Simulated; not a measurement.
CH₄BFS (SMILES CB(F)S)

Input

```
crystal:
  periodic: [false, false, false]
  atoms:
    - {symbol: C, position_ang: [-1.561264, 0.355563, -2.437106]}
    - {symbol: B, position_ang: [-0.808349, -0.687886, -1.552366]}
    - {symbol: F, position_ang: [-1.477531, -1.709676, -1.017448]}
    - {symbol: S, position_ang: [0.963078, -0.550848, -1.227565]}
    - {symbol: H, position_ang: [-0.921226, 1.156891, -2.829593]}
    - {symbol: H, position_ang: [-2.377866, 0.811020, -1.852072]}
    - {symbol: H, position_ang: [-2.039949, -0.161066, -3.285941]}
    - {symbol: H, position_ang: [1.060363, -1.655648, -0.455736]}
basis:
  gaussian: {orbitals: def2-TZVPD}
hamiltonian: {xc: pbe0}
output: {forces: true, orbitals: {seedname: orbitals}}
```

Launched as:

```sh
dft run input.yaml --threads 2 --pin off --max-ram 4350MiB --events-out events.jsonl --progress --plain --runs-dir runs
```

Geometry: PBE0-D3(BJ)/def2-SVP.

The calculation used isolated molecule in a Gaussian basis; Kohn-Sham density functional theory, functional PBE0.

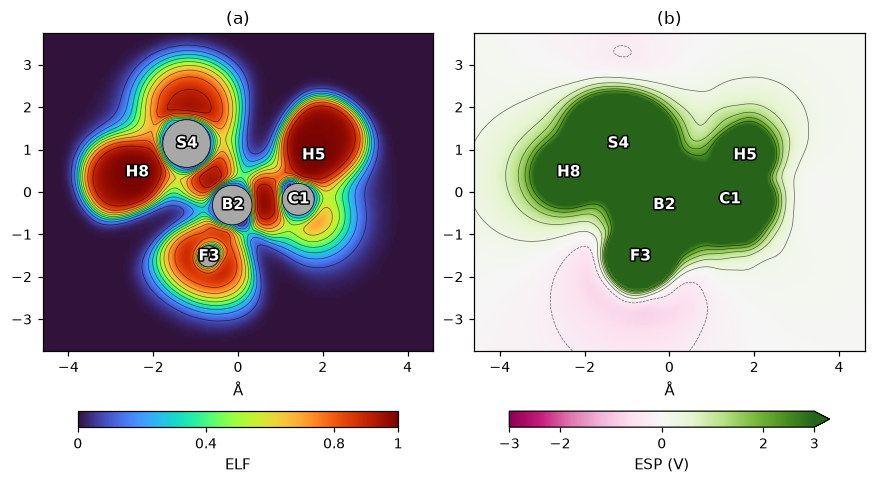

Figure 1. (a) ELF; (b) molecular electrostatic potential on the plane of atoms C1, B2 and S4. Grey discs cover the atomic cores in the ELF map.

Describe what can be read from this map.

Answer.
- Atoms in the plane: C, B, F, S and H.
- B–F (1.33 Å): the ELF peaks at about 0.85 between the atoms, as expected for a polar covalent bond.
- C–B (1.56 Å): the ELF peaks at about 1 between the atoms; localised, covalent bonding.
- B–S (1.81 Å): the ELF peaks at about 0.95 between the atoms (a covalent bond).
- C–H (1.10 Å): the ELF climbs to about 1 towards the hydrogen, as it does in any bond to H (an ordinary covalent bond to hydrogen).
- S–H (1.35 Å): the ELF climbs to about 1 towards the hydrogen.
- The ELF also peaks beside F3 and S4, away from the bonds: lone-pair regions.
- In this plane, outside the dense part of the molecule, the potential is most negative (−0.8 V) near F3.

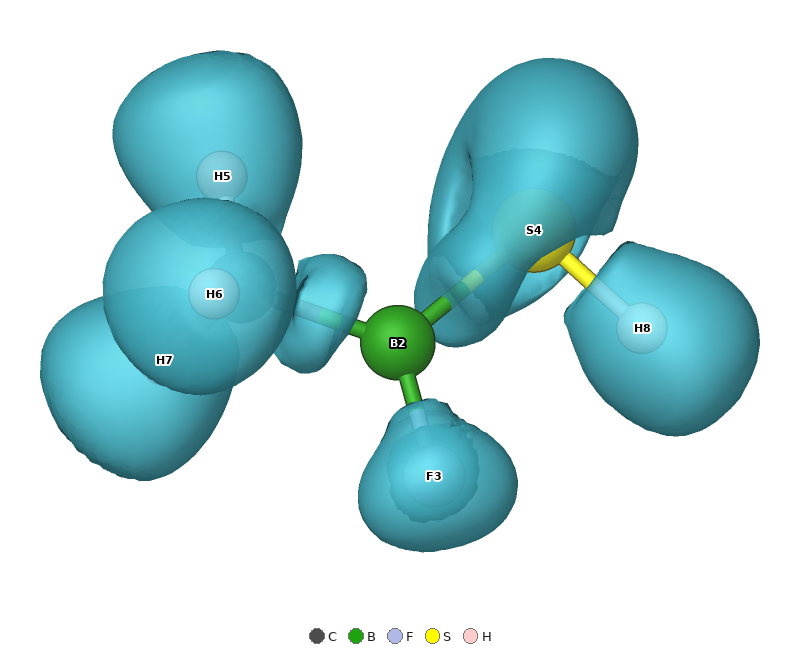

Figure 2. Isosurface of the ELF at 0.8 (cyan), seen at a tilt. Only the valence region is drawn (cores and ρ < 0.01 e/Å³ removed).

What do the ELF domains correspond to?

Answer. The surface consists of one region between bonded B–C atoms (shared pairs), four regions around hydrogen nuclei, one region on F in which the atom's valence shell and bonds are merged and one region on S in which the atom's valence shell and bonds are merged.

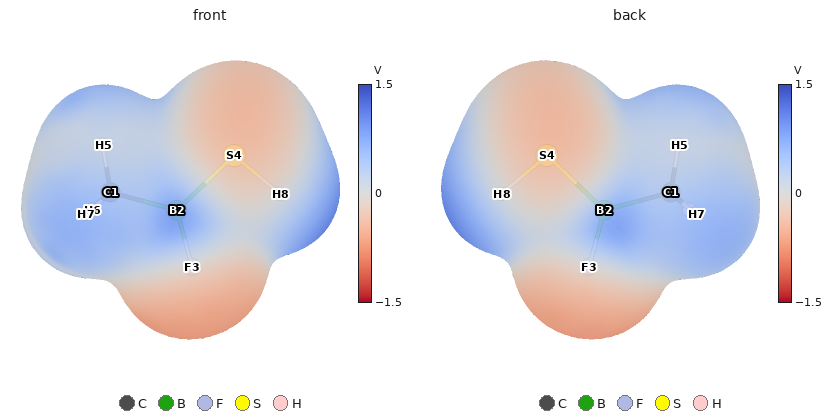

Figure 3. The electrostatic potential painted on the density surface at 0.001 e/bohr³, seen from the front and from behind; the colour scale runs from red (negative) to blue (positive).

Describe the electrostatic potential map.

Answer. The most negative region (about −0.7 V) lies over F3, the most positive (about +1.0 V) over H8.

Time and hardware: the run behind this (8 atoms in its input) needed 5.1 s (wall time) on 2 threads of Arm Neoverse V1. The host was shared with other jobs. The program was a development build.
